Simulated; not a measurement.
# La on Cu(100): change of the work function, part 2 of 4

Aim: the work function of Cu(100) at several coverages of La (hollow site), and the dipole that each adsorbate carries.

Plane-wave DFT, PBE, built-in PAW.

So far, work function, upper face (eV): step 2 (the clean slab) 4.57.

### 3. Adsorbate added, k-mesh 4×4×1, coverage 0.111 ML

System of this step: La/Cu(100). The cell holds 37 atoms: 36 Cu and 1 La. Cell: a = 7.658 Å, b = 7.658 Å, c = 26.407 Å, α = 90.0°, β = 90.0°, γ = 90.0°. Vacuum lies along c.

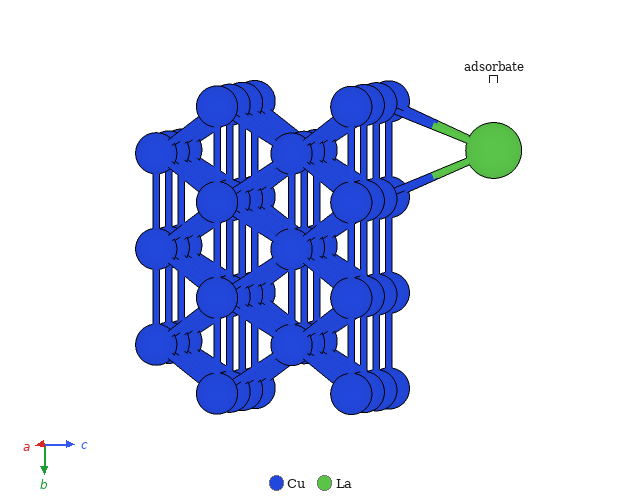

The cell of this step (copper blue, lanthanum green). Some periodic images of atoms are drawn too.

The clean slab as it ended is repeated in the plane and the adsorbate is set on one face; the cell's size fixes the coverage, and the k-mesh shrinks with it to keep the sampling density about even. Adsorbate and upper layers relax, since the dipole depends on the height.

The input, input.yaml:

```yaml
crystal:
  lattice:
    - [7.6579664403, 0.0, 0.0]
    - [0.0, 7.6579664403, 0.0]
    - [0.0, 0.0, 26.4069398202]
  atoms:
    - { symbol: Cu, position: [0.1666666667, 0.1666666667, 0.340819499] }
    - { symbol: Cu, position: [0.0, 0.0, 0.409172743] }
    - { symbol: Cu, position: [0.1666666667, 0.1666666667, 0.4787124146] }
    - { symbol: Cu, position: [0.0, 0.0, 0.5459916804] }
    - { symbol: Cu, position: [0.1666666667, 0.5, 0.340819499] }
    - { symbol: Cu, position: [0.0, 0.3333333333, 0.409172743] }
    - { symbol: Cu, position: [0.1666666667, 0.5, 0.4787124146] }
    - { symbol: Cu, position: [0.0, 0.3333333333, 0.5459916804] }
    - { symbol: Cu, position: [0.1666666667, 0.8333333333, 0.340819499] }
    - { symbol: Cu, position: [0.0, 0.6666666667, 0.409172743] }
    - { symbol: Cu, position: [0.1666666667, 0.8333333333, 0.4787124146] }
    - { symbol: Cu, position: [0.0, 0.6666666667, 0.5459916804] }
    - { symbol: Cu, position: [0.5, 0.1666666667, 0.340819499] }
    - { symbol: Cu, position: [0.3333333333, 0.0, 0.409172743] }
    - { symbol: Cu, position: [0.5, 0.1666666667, 0.4787124146] }
    - { symbol: Cu, position: [0.3333333333, 0.0, 0.5459916804] }
    - { symbol: Cu, position: [0.5, 0.5, 0.340819499] }
    - { symbol: Cu, position: [0.3333333333, 0.3333333333, 0.409172743] }
    - { symbol: Cu, position: [0.5, 0.5, 0.4787124146] }
    - { symbol: Cu, position: [0.3333333333, 0.3333333333, 0.5459916804] }
    - { symbol: Cu, position: [0.5, 0.8333333333, 0.340819499] }
    - { symbol: Cu, position: [0.3333333333, 0.6666666667, 0.409172743] }
    - { symbol: Cu, position: [0.5, 0.8333333333, 0.4787124146] }
    - { symbol: Cu, position: [0.3333333333, 0.6666666667, 0.5459916804] }
    - { symbol: Cu, position: [0.8333333333, 0.1666666667, 0.340819499] }
    - { symbol: Cu, position: [0.6666666667, 0.0, 0.409172743] }
    - { symbol: Cu, position: [0.8333333333, 0.1666666667, 0.4787124146] }
    - { symbol: Cu, position: [0.6666666667, 0.0, 0.5459916804] }
    - { symbol: Cu, position: [0.8333333333, 0.5, 0.340819499] }
    - { symbol: Cu, position: [0.6666666667, 0.3333333333, 0.409172743] }
    - { symbol: Cu, position: [0.8333333333, 0.5, 0.4787124146] }
    - { symbol: Cu, position: [0.6666666667, 0.3333333333, 0.5459916804] }
    - { symbol: Cu, position: [0.8333333333, 0.8333333333, 0.340819499] }
    - { symbol: Cu, position: [0.6666666667, 0.6666666667, 0.409172743] }
    - { symbol: Cu, position: [0.8333333333, 0.8333333333, 0.4787124146] }
    - { symbol: Cu, position: [0.6666666667, 0.6666666667, 0.5459916804] }
    - { symbol: La, position: [0.1666666667, 0.1666666667, 0.659180501] }
kpoints:
  mp_grid: { grid: [4, 4, 1] }
hamiltonian:
  xc: pbe
scf:
  occupations: { method: fermi_dirac, width: 0.1 }
  convergence: { dr2_threshold: 1.0e-08 }
efield:
  axis: 3
  dipole_correction: true
  ramp_position: 0.97
  ramp_width: 0.06
relax:
  f_tol: 0.02
  max_steps: 60
  constraints:
    - { sites: [0, 1, 4, 5, 8, 9, 12, 13, 16, 17, 20, 21, 24, 25, 28, 29, 32, 33] }
output:
  write_potential: true
  write_density: true
  volumetric_format: npy
```

Run with:

```console
$ dft run input.yaml --threads 4 --pin off --max-ram 16384MiB --backend cpu --events-out ev --progress --plain --runs-dir out
```

Numbers of over 12 decimals in the logs are rounded to 6 here.

The program printed:

```text
[...]
Crystal: 37 atoms, lattice volume = 1548.620 Å³
Basis set: ecut = 420 eV, 30213 PW (Γ), exchange–correlation on 108×108×360 points (8 copies of the dense FFT grid, shifted against one another)
Bands: 417, of which v1, the nominal top of the filled ones, is band 348 counted from 1 (347 counted from 0)
Symmetry: 8 space group operations
[...]
k-points: 6 of 16
[...]
SCF iter   1: F=—  HF=-244744.889394 eV  |F-HF|=—  |Δ(HF+E_count)|=         —  Δρ=3.44e-2  dr2=8.01e1  ethr=1.77e-3  p=0.842 e·Å  D=9.84e-2 V/Å  ΔV_dip=-2.60 eV  dr2_dipole=2.23e1  V_vac-E_F(+/−)=2.16/4.76 eV  ⟨swp⟩=7.0  Hψ=9951  notcnv=0  defer=105
[...]
SCF iter  16: F=-244744.333474 eV  HF=-244744.333474 eV  |F-HF|=7.50e-8  |Δ(HF+E_count)|=   3.38e-7  Δρ=6.18e-7  dr2=7.08e-9  ethr=1.44e-12  p=0.659 e·Å  D=7.70e-2 V/Å  ΔV_dip=-2.03 eV  dr2_dipole=2.18e-11  V_vac-E_F(+/−)=2.49/4.52 eV  ⟨swp⟩=7.5  Hψ=17868  notcnv=0
SCF 1 converged in 16 iterations: F = -244744.333474 eV  dr2 = 7.08e-9
[...]
relax step   1: F+E_penalty+E_count = -244744.33347397 eV  Δ(F+E_penalty+E_count) = +0.000e0 eV  max|allowed force component| = 2.339e0 eV/Å  Δτ_max = 0.0000 Å  (16 SCF iters, accepted)
[...]
SCF iter  15: F=-244744.827768 eV  HF=-244744.827768 eV  |F-HF|=2.04e-10  |Δ(HF+E_count)|=   1.44e-8  Δρ=7.26e-7  dr2=7.30e-9  ethr=1.44e-12  p=0.689 e·Å  D=8.05e-2 V/Å  ΔV_dip=-2.13 eV  dr2_dipole=2.74e-11  V_vac-E_F(+/−)=2.40/4.53 eV  ⟨swp⟩=9.0  Hψ=15895  notcnv=0
SCF 2 converged in 15 iterations: F = -244744.827768 eV  dr2 = 7.30e-9
[...]
relax step   2: F+E_penalty+E_count = -244744.82776844 eV  Δ(F+E_penalty+E_count) = -4.943e-1 eV  max|allowed force component| = 2.325e0 eV/Å  Δτ_max = 0.1922 Å  (15 SCF iters, accepted)
SCF iter   1: F=—  HF=-244745.347845 eV  |F-HF|=—  |Δ(HF+E_count)|=         —  Δρ=2.53e-3  dr2=1.19e-1  ethr=1.61e-4  p=0.689 e·Å  D=8.05e-2 V/Å  ΔV_dip=-2.13 eV  dr2_dipole=5.00e-4  V_vac-E_F(+/−)=2.41/4.54 eV  ⟨swp⟩=5.8  Hψ=5947  notcnv=0  defer=164
[...]
SCF iter  14: F=-244745.326944 eV  HF=-244745.326944 eV  |F-HF|=9.23e-9  |Δ(HF+E_count)|=   6.23e-8  Δρ=6.37e-7  dr2=4.21e-9  ethr=1.44e-12  p=0.712 e·Å  D=8.33e-2 V/Å  ΔV_dip=-2.20 eV  dr2_dipole=1.98e-11  V_vac-E_F(+/−)=2.34/4.53 eV  ⟨swp⟩=9.2  Hψ=16405  notcnv=0
SCF 3 converged in 14 iterations: F = -244745.326944 eV  dr2 = 4.21e-9
[...]
relax step   3: F+E_penalty+E_count = -244745.32694436 eV  Δ(F+E_penalty+E_count) = -4.992e-1 eV  max|allowed force component| = 2.000e0 eV/Å  Δτ_max = 0.1960 Å  (14 SCF iters, accepted)
[...]
relax step   4: F+E_penalty+E_count = -244745.67477665 eV  Δ(F+E_penalty+E_count) = -3.478e-1 eV  max|allowed force component| = 1.252e0 eV/Å  Δτ_max = 0.1950 Å  (14 SCF iters, accepted)
[...]
relax step   5: F+E_penalty+E_count = -244745.84094133 eV  Δ(F+E_penalty+E_count) = -1.662e-1 eV  max|allowed force component| = 6.630e-1 eV/Å  Δτ_max = 0.2000 Å  (14 SCF iters, accepted)
[...]
relax step   6: F+E_penalty+E_count = -244745.87794746 eV  Δ(F+E_penalty+E_count) = -3.701e-2 eV  max|allowed force component| = 1.732e-1 eV/Å  Δτ_max = 0.1439 Å  (13 SCF iters, accepted)
[...]
relax step   7: F+E_penalty+E_count = -244745.88316619 eV  Δ(F+E_penalty+E_count) = -5.219e-3 eV  max|allowed force component| = 2.344e-2 eV/Å  Δτ_max = 0.0260 Å  (11 SCF iters, accepted)
SCF iter   1: F=—  HF=-244745.882521 eV  |F-HF|=—  |Δ(HF+E_count)|=         —  Δρ=1.19e-4  dr2=2.21e-4  ethr=2.73e-7  p=0.698 e·Å  D=8.16e-2 V/Å  ΔV_dip=-2.15 eV  dr2_dipole=3.26e-5  V_vac-E_F(+/−)=2.40/4.55 eV  ⟨swp⟩=3.0  Hψ=4980  notcnv=0  defer=209
[...]
SCF iter   8: F=-244745.883286 eV  HF=-244745.883286 eV  |F-HF|=2.40e-8  |Δ(HF+E_count)|=   5.75e-8  Δρ=7.07e-7  dr2=9.08e-9  ethr=1.44e-12  p=0.698 e·Å  D=8.16e-2 V/Å  ΔV_dip=-2.15 eV  dr2_dipole=3.73e-10  V_vac-E_F(+/−)=2.40/4.55 eV  ⟨swp⟩=7.2  Hψ=17747  notcnv=0
SCF 8 converged in 8 iterations: F = -244745.883286 eV  dr2 = 9.08e-9
relax step   8: F+E_penalty+E_count = -244745.88328558 eV  Δ(F+E_penalty+E_count) = -1.194e-4 eV  max|allowed force component| = 1.533e-3 eV/Å  Δτ_max = 0.0033 Å  (8 SCF iters, accepted)
NSCF: frozen V_eff on 6 k-points
[...]
WARN: The input density's exchange-correlation potential varies sharply where the density is thin. Do not read a vacuum level from v_tot or v_xc, or from such a field of the output density. On a cell that repeats whose density bears no net charge and no dipole along the vacuum's axis use v_es (v_loc + v_h of the components); under efield.dipole_correction with no amplitude use v_es + v_field, which holds any external [...]
SCF converged after 8 iterations
Free energy (F): -244745.883286 eV
[...]
Internal energy: -244745.361209 eV  (E = F + TS)
E sigma→0 (E₀):  -244745.622247 eV
Entropy (-TS):   -0.522076 eV (-14.110 meV/atom)
Fermi energy:    2.489264 eV
Dipole field:    D = 0.081590 V/Å  (p = 0.698264 e·Å, saw-weighted, corrected)
Work function:   Φ+ = 2.3997 eV   Φ− = 4.5542 eV
[...]
--- Forces (eV/Å), atoms counted from 1 ---
  atom   1  Cu     0.00000000    -0.00000000     0.12036929
  atom   2  Cu    -0.01865525    -0.01865525    -0.07779318
  atom   3  Cu     0.00000000    -0.00000000     0.00153300
  atom   4  Cu     0.00017214     0.00017214    -0.00023907
  atom   5  Cu     0.00000000    -0.00999935     0.11002489
  atom   6  Cu    -0.01865525     0.01865525    -0.07779318
  atom   7  Cu     0.00000000     0.00010064     0.00002939
  atom   8  Cu     0.00017214    -0.00017214    -0.00023907
  atom   9  Cu     0.00000000     0.00999935     0.11002489
  atom  10  Cu    -0.01123892     0.00000000    -0.10842300
  atom  11  Cu     0.00000000    -0.00010064     0.00002939
  atom  12  Cu    -0.00012716     0.00000000    -0.00076008
  atom  13  Cu    -0.00999935     0.00000000     0.11002489
  atom  14  Cu     0.01865525    -0.01865525    -0.07779318
  atom  15  Cu     0.00010064     0.00000000     0.00002939
  atom  16  Cu    -0.00017214     0.00017214    -0.00023907
  atom  17  Cu    -0.00327045    -0.00327045     0.10589911
  atom  18  Cu     0.01865525     0.01865525    -0.07779318
  atom  19  Cu    -0.00016896    -0.00016896     0.00020631
  atom  20  Cu    -0.00017214    -0.00017214    -0.00023907
  atom  21  Cu    -0.00327045     0.00327045     0.10589911
  atom  22  Cu     0.01123892     0.00000000    -0.10842300
  atom  23  Cu    -0.00016896     0.00016896     0.00020631
  atom  24  Cu     0.00012716     0.00000000    -0.00076008
  atom  25  Cu     0.00999935     0.00000000     0.11002489
  atom  26  Cu    -0.00000000    -0.01123892    -0.10842300
  atom  27  Cu    -0.00010064     0.00000000     0.00002939
  atom  28  Cu    -0.00000000    -0.00012716    -0.00076008
  atom  29  Cu     0.00327045    -0.00327045     0.10589911
  atom  30  Cu    -0.00000000     0.01123892    -0.10842300
  atom  31  Cu     0.00016896    -0.00016896     0.00020631
  atom  32  Cu    -0.00000000     0.00012716    -0.00076008
  atom  33  Cu     0.00327045     0.00327045     0.10589911
  atom  34  Cu    -0.00000000     0.00000000    -0.23859495
  atom  35  Cu     0.00016896     0.00016896     0.00020631
  atom  36  Cu     0.00000000     0.00000000     0.00058705
  atom  37  La     0.00000000    -0.00000000     0.00031772
  max |Σ_I F_I| component: 1.04e-5 eV/Å
--- Band table (eV; the first three rows and the last of 6) ---
  k-point 0: bands = [... 344 lower, 1.7982, 1.7982, 1.8935, 1.9481, 2.3945, 2.4693, 2.4693, 2.6020, ... 65 higher]
  k-point 1: bands = [... 344 lower, 1.8822, 2.0126, 2.1448, 2.2201, 2.2596, 2.4674, 2.9868, 3.0725, ... 65 higher]
  k-point 2: bands = [... 344 lower, 2.2546, 2.4063, 2.4664, 2.4669, 2.5096, 2.5243, 2.6976, 2.7854, ... 65 higher]
  k-point 5: bands = [... 344 lower, 2.6835, 2.7109, 2.7229, 2.7229, 2.9217, 2.9864, 3.0053, 3.0285, ... 65 higher]
--- Relaxed structure (8 steps of the walk, 8 accepted, 0 SCFs on fresh bases) ---
  F+E_penalty+E_count = -244745.88328558 eV   max|allowed force component| = 1.533e-3 eV/Å
  atoms:
    - { symbol: Cu, position: [0.166667, 0.166667, 0.340819] }
    - { symbol: Cu, position: [1.6666659794015235e-11, 1.6666659794015235e-11, 0.409173] }
    - { symbol: Cu, position: [0.166667, 0.166667, 0.478162] }
    - { symbol: Cu, position: [-0.00363364, -0.00363364, 0.545765] }
    - { symbol: Cu, position: [0.166667, 0.500000, 0.340819] }
    - { symbol: Cu, position: [1.6666659794015235e-11, 0.333333, 0.409173] }
    - { symbol: Cu, position: [0.166667, 0.501255, 0.478490] }
    - { symbol: Cu, position: [-0.00363364, 0.336967, 0.545765] }
    - { symbol: Cu, position: [0.166667, 0.833333, 0.340819] }
    - { symbol: Cu, position: [1.6666659794015235e-11, 0.666667, 0.409173] }
    - { symbol: Cu, position: [0.166667, 0.832078, 0.478490] }
    - { symbol: Cu, position: [0.000361038, 0.666667, 0.547933] }
    - { symbol: Cu, position: [0.500000, 0.166667, 0.340819] }
    - { symbol: Cu, position: [0.333333, 1.6666659794015235e-11, 0.409173] }
    - { symbol: Cu, position: [0.501255, 0.166667, 0.478490] }
    - { symbol: Cu, position: [0.336967, -0.00363364, 0.545765] }
    - { symbol: Cu, position: [0.500000, 0.500000, 0.340819] }
    - { symbol: Cu, position: [0.333333, 0.333333, 0.409173] }
    - { symbol: Cu, position: [0.501459, 0.501459, 0.478538] }
    - { symbol: Cu, position: [0.336967, 0.336967, 0.545765] }
    - { symbol: Cu, position: [0.500000, 0.833333, 0.340819] }
    - { symbol: Cu, position: [0.333333, 0.666667, 0.409173] }
    - { symbol: Cu, position: [0.501459, 0.831874, 0.478538] }
    - { symbol: Cu, position: [0.332972, 0.666667, 0.547933] }
    - { symbol: Cu, position: [0.833333, 0.166667, 0.340819] }
    - { symbol: Cu, position: [0.666667, 1.6666659794015235e-11, 0.409173] }
    - { symbol: Cu, position: [0.832078, 0.166667, 0.478490] }
    - { symbol: Cu, position: [0.666667, 0.000361038, 0.547933] }
    - { symbol: Cu, position: [0.833333, 0.500000, 0.340819] }
    - { symbol: Cu, position: [0.666667, 0.333333, 0.409173] }
    - { symbol: Cu, position: [0.831874, 0.501459, 0.478538] }
    - { symbol: Cu, position: [0.666667, 0.332972, 0.547933] }
    - { symbol: Cu, position: [0.833333, 0.833333, 0.340819] }
    - { symbol: Cu, position: [0.666667, 0.666667, 0.409173] }
    - { symbol: Cu, position: [0.831874, 0.831874, 0.478538] }
    - { symbol: Cu, position: [0.666667, 0.666667, 0.546788] }
    - { symbol: La, position: [0.166667, 0.166667, 0.624759] }
```

The job ended after 34 min (4 threads of Arm Neoverse V1, shared host; peak memory 12 GiB).

The steps of the relaxation:

```
step  energy less that of the first step (eV)  largest force component (eV/Å)
   1                                   0.0000                          2.3394
   2                                  -0.4943                          2.3253
   3                                  -0.9935                          2.0002
   4                                  -1.3413                          1.2518
   5                                  -1.5075                          0.6630
   6                                  -1.5445                          0.1732
   7                                  -1.5497                          0.0234
   8                                  -1.5498                          0.0015
```

Forces are held to the 8 operations that the run works with; a distortion that breaks them can't arise in this run.

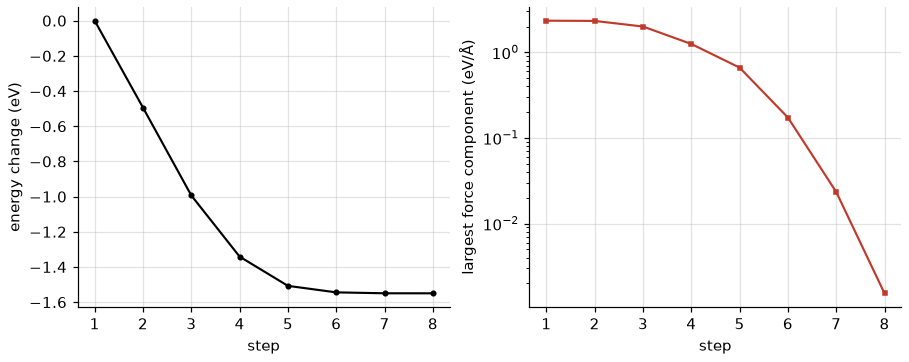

Energy and largest force along the relaxation.

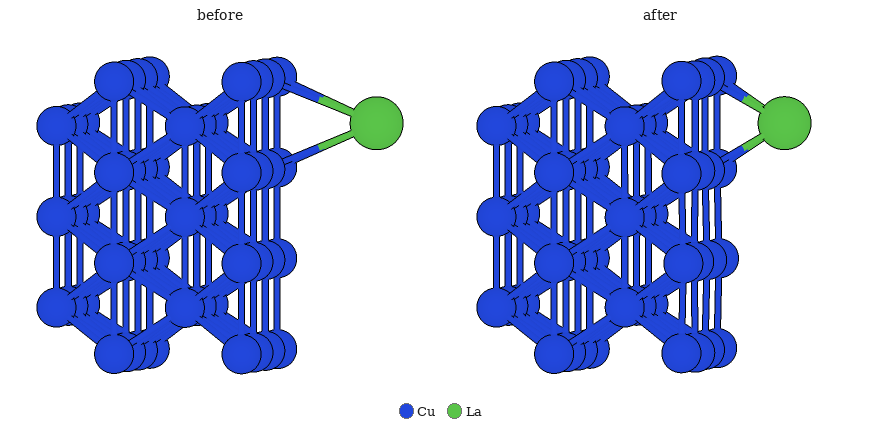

The structure before and after the relaxation, drawn at the same scale.

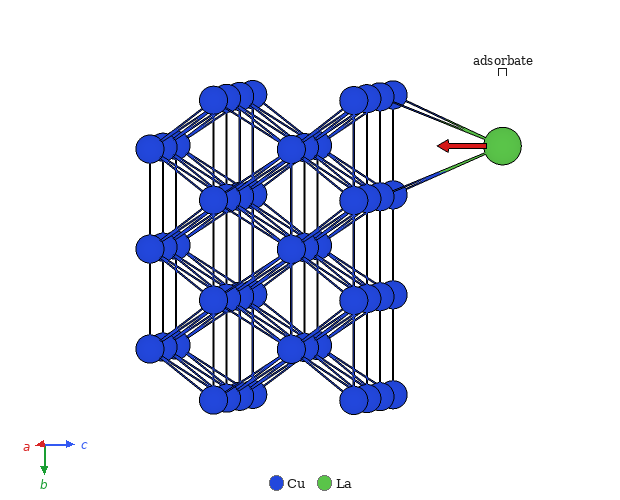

Displacements in the relaxation, exaggerated; the longest in the cell stands for 0.91 Å. Some periodic images of atoms are drawn too.

The atoms that moved most (Å):

```csv
atom,dx,dy,dz,length
La37,0.000,0.000,-0.909,0.909
Cu12,0.003,0.000,0.051,0.051
Cu28,0.000,0.003,0.051,0.051
Cu24,-0.003,0.000,0.051,0.051
Cu32,0.000,-0.003,0.051,0.051
Cu4,-0.028,-0.028,-0.006,0.040
Cu16,0.028,-0.028,-0.006,0.040
Cu8,-0.028,0.028,-0.006,0.040
```

Final coordinates:

```xyz
37
Lattice="7.6580 0.0000 0.0000 0.0000 7.6580 0.0000 0.0000 0.0000 26.4069" Properties=species:S:1:pos:R:3
Cu    1.2763    1.2763    9.0000
Cu    0.0000    0.0000   10.8050
Cu    1.2763    1.2763   12.6268
Cu   -0.0278   -0.0278   14.4120
Cu    1.2763    3.8290    9.0000
Cu    0.0000    2.5527   10.8050
Cu    1.2763    3.8386   12.6355
Cu   -0.0278    2.5805   14.4120
Cu    1.2763    6.3816    9.0000
Cu    0.0000    5.1053   10.8050
Cu    1.2763    6.3720   12.6355
Cu    0.0028    5.1053   14.4692
Cu    3.8290    1.2763    9.0000
Cu    2.5527    0.0000   10.8050
Cu    3.8386    1.2763   12.6355
Cu    2.5805   -0.0278   14.4120
Cu    3.8290    3.8290    9.0000
Cu    2.5527    2.5527   10.8050
Cu    3.8402    3.8402   12.6367
Cu    2.5805    2.5805   14.4120
Cu    3.8290    6.3816    9.0000
Cu    2.5527    5.1053   10.8050
Cu    3.8402    6.3705   12.6367
Cu    2.5499    5.1053   14.4692
Cu    6.3816    1.2763    9.0000
Cu    5.1053    0.0000   10.8050
Cu    6.3720    1.2763   12.6355
Cu    5.1053    0.0028   14.4692
Cu    6.3816    3.8290    9.0000
Cu    5.1053    2.5527   10.8050
Cu    6.3705    3.8402   12.6367
Cu    5.1053    2.5499   14.4692
Cu    6.3816    6.3816    9.0000
Cu    5.1053    5.1053   10.8050
Cu    6.3705    6.3705   12.6367
Cu    5.1053    5.1053   14.4390
La    1.2763    1.2763   16.4980
```

This step gave:

| Property | Result |
| --- | --- |
| energy at zero smearing | -244745.6222 eV |
| work function, upper face | 2.400 eV |
| work function, lower face | 4.554 eV |
| dipole along the normal | 0.6983 e·Å |
| step between the vacuum levels | -2.155 eV |

Running mean over 1.805 Å of the planar mean; the ramp of the sawtooth is left out. Table of electron's electrostatic potential energy less the Fermi level by z:

| z (Å) | electron's electrostatic potential energy less the Fermi level (eV) |
| --- | --- |
| 4 | 4.55 |
| 6 | 4.52 |
| 8 | -1.45 |
| 10 | -8.72 |
| 12 | -8.60 |
| 14 | -8.69 |
| 16 | 0.229 |
| 18 | 1.83 |
| 20 | 2.38 |
| 22 | 2.40 |

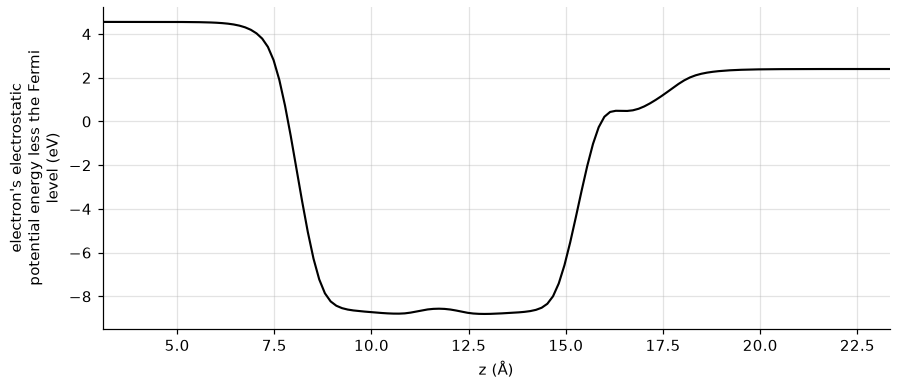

Electron's electrostatic potential energy less the Fermi level, plotted against z.

The relaxation took 8 steps and lowered the energy by 1.5 eV; the largest force on the free atoms ends at 0.0015 eV/Å.

The covered face has 2.40 eV, -2.17 eV against the clean one; the bare back face has moved by -0.03 eV, a measure of how thin the slab is.

[end of part 2 of 4]

[Logs are printed without paths, hosts, clocks, repeated set-up lines and the standing remarks that a program may print on its own settings, such as how far it seeks lower states.]

[Hosts, paths, dates, database ids (printed as entryN), source tags and the programs' standing remarks are cut or masked in the printed files.]

[Maps of the electrostatic potential energy from the program leave out the sawtooth potential of an applied field or a dipole correction, so their vacuum need not be flat; planar profiles and work functions include it.]
